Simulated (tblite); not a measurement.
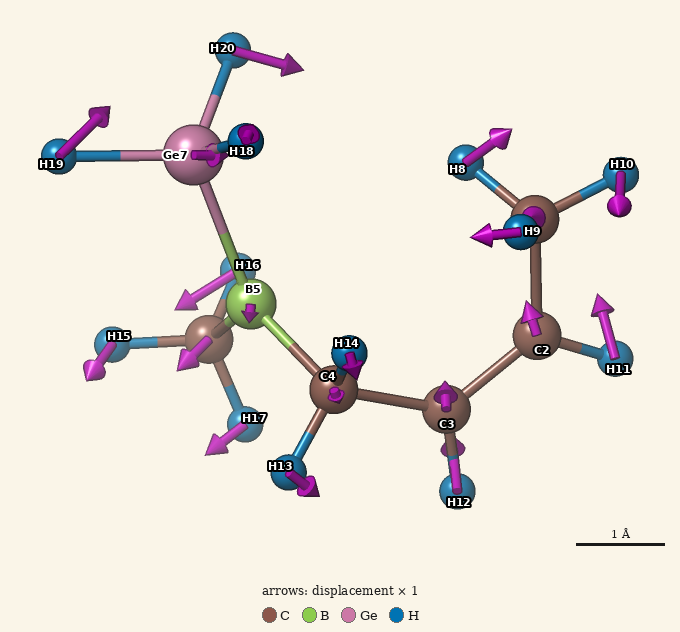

A relaxation of C5H13BGe. The starting structure is drawn; purple arrows show the displacements, at their true length. The two geometries are superimposed by the best rigid fit.

A ball-and-stick model, seen at a tilt.

All numbers below come from tblite, GFN2-xTB geometry optimisation, gas phase. 

Atoms of which element are displaced furthest, and by how much?

Answer. Hydrogen: up to 1.07 Å, against 0.58 Å for carbon.

What happened in the run?

Answer. After 253 geometry steps the energy has fallen by 0.336 eV. An H atom moves most after the best rigid fit: 1.07 Å. Largest moves by element: H 1.07 Å, C 0.58 Å, Ge 0.52 Å, B 0.23 Å. Some distances before and after: Ge–H 1.556 → 1.500 Å, B–C 1.607 → 1.573 Å, C–H 1.122 → 1.089 Å, C–C 1.510 → 1.491 Å. Among the angles between lasting bonds that change: C–C–B 110.5° → 99.2°, B–Ge–H 109.5° → 117.7°, H–Ge–H 109.8° → 102.7°. Among other motions, groups turn about C–C by about 45°, B–C by about 30°, B–Ge by about 30°. The run took 3.1 s on 1 thread of Intel(R) Xeon(R) Processor @ 2.70GHz, with other jobs on the host.
